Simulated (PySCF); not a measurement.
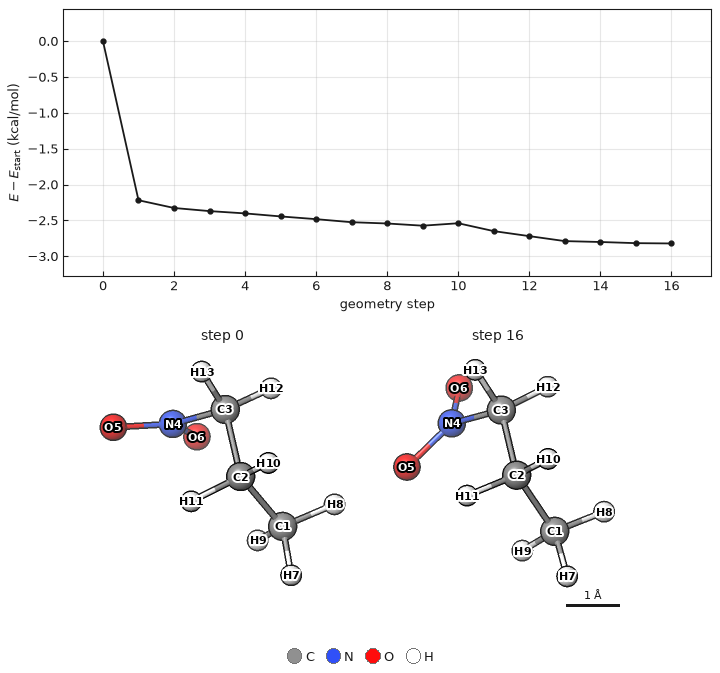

First and last geometry of a relaxation of C3H7NO2, with the history of the run. Style: ball-and-stick. Shown from a free direction.

The start comes from GFN2-xTB. Its atoms were then displaced at random by about 0.01 Å.

These are results of PBE0-D3(BJ)/def2-SVP geometry optimisation, gas phase (PySCF 2.14.0, density-fitted response routines), not measurements. 

Read the history and describe the run.

It converged. Over 16 geometry steps the energy falls by 2.82 kcal/mol. O6 moves most after the best rigid fit: 0.96 Å. By element the largest moves are O 0.96 Å, H 0.33 Å, C 0.12 Å, N 0.10 Å. Some distances before and after: C1–C2 1.491 → 1.520 Å, N4–O5 1.188 → 1.209 Å, C2–H10 1.082 → 1.103 Å, C2–C3 1.524 → 1.512 Å. Bond angles that change, for instance: C2–C3–N4 109.7° → 112.6°, H12–C3–H13 110.9° → 108.4°, C2–C1–H9 113.4° → 111.0°. Among other motions, groups turn about C3–N4 by about 50°.

```json
{"step": "0", "E − E(0), kcal/mol": "0.00"}
{"step": "1", "E − E(0), kcal/mol": "-2.22"}
{"step": "2", "E − E(0), kcal/mol": "-2.33"}
{"step": "3", "E − E(0), kcal/mol": "-2.37"}
{"step": "4", "E − E(0), kcal/mol": "-2.40"}
{"step": "5", "E − E(0), kcal/mol": "-2.44"}
{"step": "6", "E − E(0), kcal/mol": "-2.48"}
{"step": "7", "E − E(0), kcal/mol": "-2.53"}
{"step": "8", "E − E(0), kcal/mol": "-2.54"}
{"step": "9", "E − E(0), kcal/mol": "-2.57"}
{"step": "10", "E − E(0), kcal/mol": "-2.54"}
{"step": "11", "E − E(0), kcal/mol": "-2.65"}
{"step": "12", "E − E(0), kcal/mol": "-2.72"}
{"step": "13", "E − E(0), kcal/mol": "-2.79"}
{"step": "14", "E − E(0), kcal/mol": "-2.80"}
{"step": "15", "E − E(0), kcal/mol": "-2.82"}
{"step": "16", "E − E(0), kcal/mol": "-2.82"}
```

The PBE0-D3(BJ)/def2-SVP geometry optimisation behind this (13 atoms in its input) needed 70 s of wall time on one thread of Arm Neoverse V2, with a peak memory of 0.52 GiB. The host was shared with other jobs, which can slow a run.
